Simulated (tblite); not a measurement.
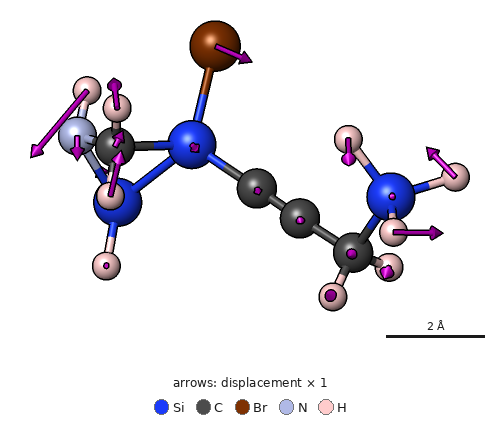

This is a relaxation of C4H10BrNSi3. The starting structure is drawn; purple arrows show the displacements, at their true length. The two geometries are superimposed by the best rigid fit.

The picture is a ball-and-stick view, seen at a tilt.

These are results of tblite, GFN2-xTB geometry optimisation, gas phase, not measurements. 

Question: Which element moves most?

Answer: Hydrogen: up to 2.02 Å, against 0.86 Å for bromine.

Question: What did the optimiser do to the structure, and how much energy did it gain?

Answer: An H atom moves most after the best rigid fit: 2.02 Å. Largest moves by element: H 2.02 Å, Br 0.86 Å, N 0.56 Å, Si 0.43 Å, C 0.42 Å. Among the contacts that change: C–Si 2.302 → 2.640 Å, Si–Si 2.187 → 2.323 Å, N–Si 1.798 → 1.717 Å, C–Si 1.864 → 1.928 Å. Among the angles between lasting bonds that change: C–N–Si 90.4° → 112.2°, Si–N–H 113.6° → 130.0°, C–Si–Br 116.5° → 103.4°. Among other motions, torsion angles change about C–Si by about 50°, C–Si by about 45°, Si–Si by about 35°. Over 152 geometry steps the energy falls by 51.5 kcal/mol. The run took 2.2 s on 1 thread of Arm Neoverse V1 (shared host).
